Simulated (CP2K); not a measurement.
# N2H3 (SMILES [NH]N): AM1

Aim: the energy change on altering one bond length of N2H3 at AM1, from 2 runs. 

Program for the calculation: CP2K 2026.2.

1 further run of the same task is left out (it didn't finish).

## 1. The molecule

The species is N2H3 (5 atoms), meant as a doublet with charge 0. SMILES: `[NH]N`. The coordinates come from a PBE0-D4/def2-TZVP relaxation. This is one conformer, not always the lowest.

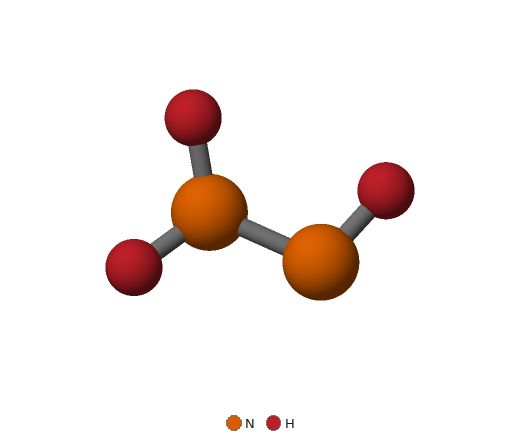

The structure, seen from a chosen angle (nitrogen orange, hydrogen red).

## 2. A single-point energy at AM1

The input, qs.inp:

```
&GLOBAL
    PROJECT_NAME qs
    RUN_TYPE ENERGY
    PRINT_LEVEL MEDIUM
&END

&FORCE_EVAL
    METHOD Quickstep
    &DFT
        MULTIPLICITY 2
        UKS T
        &QS
            METHOD AM1
            EPS_DEFAULT 1.0E-10
            &SE
                &COULOMB
                    CUTOFF [angstrom] 50
                    RC_RANGE [angstrom] 0
                &END
                &EXCHANGE
                    CUTOFF [angstrom] 50
                    RC_RANGE [angstrom] 0
                &END
            &END
        &END
        # no periodic images
        &POISSON
            PERIODIC NONE
            POISSON_SOLVER ANALYTIC
        &END
        # SCF settings
        &SCF
            SCF_GUESS ATOMIC
            EPS_SCF 1.0E-06
            MAX_SCF 100
            ADDED_MOS 4
            &DIAGONALIZATION
                ALGORITHM STANDARD
            &END
            &MIXING
                METHOD DIRECT_P_MIXING
                ALPHA 0.4
            &END
        &END
        # extra output
        &PRINT
            &MOMENTS
                PERIODIC F
                REFERENCE COM
                MAX_MOMENT 1
            &END
            &MO ON
                ENERGIES T
                OCCUPATION_NUMBERS T
                NDIGITS 6
                &EACH
                    QS_SCF 0
                &END
                ADD_LAST NUMERIC
            &END
            &HIRSHFELD OFF
            &END
        &END
    &END
    &SUBSYS
        &CELL
            ABC 17.8 17.9 17.5
            PERIODIC NONE
        &END
        &COORD
            N     -0.187600    -0.818050     0.454040
            N     -0.128660     0.235610    -0.368450
            H      0.759840    -0.951450     0.811270
            H     -1.030950     0.592300    -0.640030
            H      0.587360     0.941580    -0.256830
        &END
        &TOPOLOGY
            &CENTER_COORDINATES
            &END
        &END
    &END
&END
```

The run is started by

```console
$ OMP_NUM_THREADS=1 cp2k.psmp -i qs.inp -o qs.out
```

The log of the run, shortened:

```text
CP2K| version string:                                       CP2K version 2026.2
[...]
 GLOBAL| Method name                                                        CP2K
[...]
 GLOBAL| Run type                                                         ENERGY
[...]
                             - Atoms:                                          5
[...]
                             - Spherical basis functions:                     11
[...]
 Number of electrons:                                                          7
[...]
     1 P_Mix/Diag. 0.40E+00    0.0     0.45244845       -13.0822162150 -1.31E+01
[...]
    19 DIIS/Diag.  0.29E-06    0.0     0.00000089       -16.6868384712 -6.20E-12
  *** SCF run converged in    19 steps ***
  Core-core repulsion energy [eV]:                            496.79457624245094
  Core Hamiltonian energy [eV]:                              -734.97638549198246
  Two-electron integral energy [eV]:                         -431.78031548498592
  Electronic energy [eV]:                                    -950.86654323447544
  Total energy [eV]:                                         -454.07196699202450
  Atomic reference energy [eV]:                               455.58312292184576
  Heat of formation [kcal/mol]:                                34.84808636210772
[...]
 SE_DIPOLE| Moment [Debye]         -0.92728453      -2.28777925       0.02190675
 SE_DIPOLE| Derivative [a.u.]       0.00000000       0.00000000       0.00000000
 ENERGY| Total FORCE_EVAL ( QS ) energy [hartree]            -16.686838471194498
[...]
```

Wall time 0.32 s (1 thread of Arm Neoverse V1, shared host).

## 3. The distorted shape at the same level

The input, molecule.inp:

```
&GLOBAL
  PROJECT_NAME molecule
  RUN_TYPE ENERGY
  PRINT_LEVEL MEDIUM
&END GLOBAL
&FORCE_EVAL
  METHOD Quickstep
  &DFT
    MULTIPLICITY 2
    UKS T
    &QS
      METHOD AM1
      EPS_DEFAULT 1.0E-10
      &SE
        &COULOMB
          CUTOFF [angstrom] 50
          RC_RANGE [angstrom] 0
        &END COULOMB
        &EXCHANGE
          CUTOFF [angstrom] 50
          RC_RANGE [angstrom] 0
        &END EXCHANGE
      &END SE
    &END QS
    &POISSON
      PERIODIC NONE
      POISSON_SOLVER ANALYTIC
    &END POISSON
    &SCF
      SCF_GUESS ATOMIC
      EPS_SCF 1.0E-06
      MAX_SCF 100
      ADDED_MOS 4
      &DIAGONALIZATION
        ALGORITHM STANDARD
      &END DIAGONALIZATION
      &MIXING
        METHOD DIRECT_P_MIXING
        ALPHA 0.4
      &END MIXING
    &END SCF
    &PRINT
      &MOMENTS
        PERIODIC F
        REFERENCE COM
        MAX_MOMENT 1
      &END MOMENTS
      &MO ON
        ENERGIES T
        OCCUPATION_NUMBERS T
        NDIGITS 6
        &EACH
          QS_SCF 0
        &END EACH
        ADD_LAST NUMERIC
      &END MO
      &HIRSHFELD OFF
      &END HIRSHFELD
    &END PRINT
  &END DFT
  &SUBSYS
    &CELL
      ABC 17.8 18.2 17.7
      PERIODIC NONE
    &END CELL
    &COORD
      N     -0.205284    -1.134179     0.700811
      N     -0.128660     0.235610    -0.368450
      H      0.742156    -1.267579     1.058041
      H     -1.030950     0.592300    -0.640030
      H      0.587360     0.941580    -0.256830
    &END COORD
    &TOPOLOGY
      &CENTER_COORDINATES
      &END CENTER_COORDINATES
    &END TOPOLOGY
  &END SUBSYS
&END FORCE_EVAL
```

The run is started by

```console
$ OMP_NUM_THREADS=1 cp2k.psmp molecule.inp > molecule.out
```

The log of the run, shortened:

```text
CP2K| version string:                                       CP2K version 2026.2
[...]
 GLOBAL| Method name                                                        CP2K
[...]
 GLOBAL| Run type                                                         ENERGY
[...]
                             - Atoms:                                          5
[...]
                             - Spherical basis functions:                     11
[...]
 Number of electrons:                                                          7
[...]
     1 P_Mix/Diag. 0.40E+00    0.0     0.47129501       -13.3161615330 -1.33E+01
[...]
    31 DIIS/Diag.  0.29E-06    0.0     0.00000047       -16.5611984195 -7.68E-12
  *** SCF run converged in    31 steps ***
  Core-core repulsion energy [eV]:                            442.64344405457348
  Core Hamiltonian energy [eV]:                              -723.60872939288413
  Two-electron integral energy [eV]:                         -339.37568396003326
  Electronic energy [eV]:                                    -893.29657137290076
  Total energy [eV]:                                         -450.65312731832722
  Atomic reference energy [eV]:                               455.58312292184576
  Heat of formation [kcal/mol]:                               113.68840843350144
[...]
 SE_DIPOLE| Moment [Debye]         -0.84288289      -1.40635457      -0.88938785
 SE_DIPOLE| Derivative [a.u.]       0.00000000       0.00000000       0.00000000
 ENERGY| Total FORCE_EVAL ( QS ) energy [hartree]            -16.561198419526434
[...]
```

Wall time 0.37 s (1 thread of Arm Neoverse V1, shared host).

## 4. Results

Level: AM1.

| quantity | value |
| --- | --- |
| first shape: total energy | -16.68684 Eh |
| first shape: dipole moment | 2.47 D |
| first shape: HOMO energy (highest over α and β) | -9.20 eV |
| first shape: LUMO energy (lowest over α and β) | 1.58 eV |
| first shape: heat of formation | 34.8 kcal/mol |
| distorted shape: total energy | -16.56120 Eh |
| distorted shape: dipole moment | 1.87 D |
| distorted shape: HOMO energy (highest over α and β) | -9.66 eV |
| distorted shape: LUMO energy (lowest over α and β) | 0.90 eV |
| distorted shape: heat of formation | 113.7 kcal/mol |
| energy change with the N1–N2 bond stretched from 1.338 to 1.739 Å | 3.419 eV |

**Reading.** With the N1–N2 bond stretched from 1.338 to 1.739 Å the energy rises by 3.42 eV (330 kJ/mol). The first shape isn't relaxed at this level, so the change isn't measured from a minimum.
